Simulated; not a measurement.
```yaml
atoms:
  - { symbol: C, position_ang: [-1.6364, 0.3250, 0.5440] }
  - { symbol: C, position_ang: [1.6245, -0.8887, 0.2517] }
  - { symbol: Mo, position_ang: [0.0444, 0.1111, -0.6726] }
  - { symbol: O, position_ang: [-0.4032, -0.7698, -2.0127] }
  - { symbol: S, position_ang: [0.7089, 2.0341, -1.2323] }
  - { symbol: H, position_ang: [-1.9589, -0.6904, 0.8382] }
  - { symbol: H, position_ang: [-1.3599, 0.9104, 1.4372] }
  - { symbol: H, position_ang: [-2.4723, 0.8273, 0.0333] }
  - { symbol: H, position_ang: [2.4925, -1.0216, -0.4119] }
  - { symbol: H, position_ang: [1.2511, -1.8847, 0.5515] }
  - { symbol: H, position_ang: [1.9390, -0.3166, 1.1409] }
```

Geometry: PBE0-D4/def2-SVP; core potentials replace the inner electrons of Mo.

Method: isolated molecule in a Gaussian basis; Kohn-Sham density functional theory, functional PBE0.

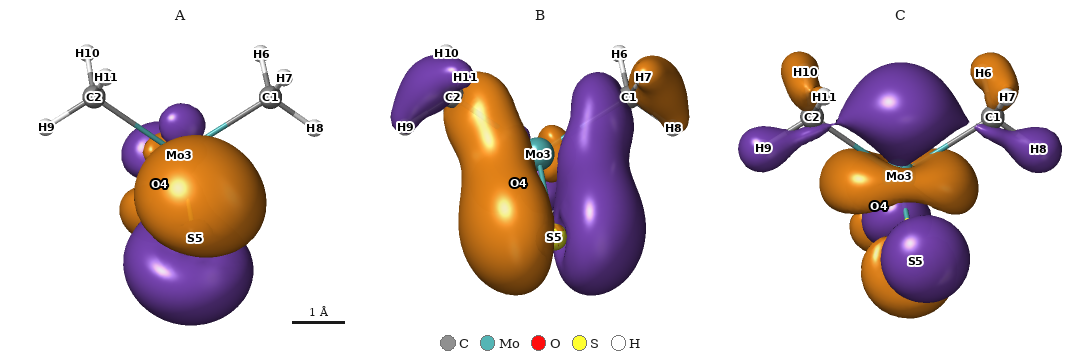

C2H6MoOS (SMILES [CH3][Mo]([CH3])(=[O])=[S]). Three frontier orbitals at ±0.1 Å⁻³ᐟ² (orange and purple are the two phases), in no order.

Q: Order the three orbitals by energy and name them.

A: B is the HOMO−1 (−7.95 eV). By Hirshfeld shares it lies mainly on S5 (about 55 %), Mo3 (about 15 %), C1 (about 10 %) and C2 (about 10 %). A is the HOMO (−7.59 eV). It lies mainly on S5 (about 70 %), O4 (about 15 %) and Mo3 (about 10 %); largely a lone pair of S5. C is the LUMO (−3.06 eV). By Hirshfeld shares it lies mainly on Mo3 (about 60 %), S5 (about 15 %) and O4 (about 5 %).

Q: What is the HOMO–LUMO gap?

A: 4.53 eV between the orbital energies.

Cost: the run behind this (11 atoms in its input) needed 16 s of wall time on 2 threads of Arm Neoverse V1. Command: `dft run input.yaml --threads 2 --pin off --max-ram 5220MiB --events-out events.jsonl --progress --plain --runs-dir runs`. The host was shared, and the program was a development build.
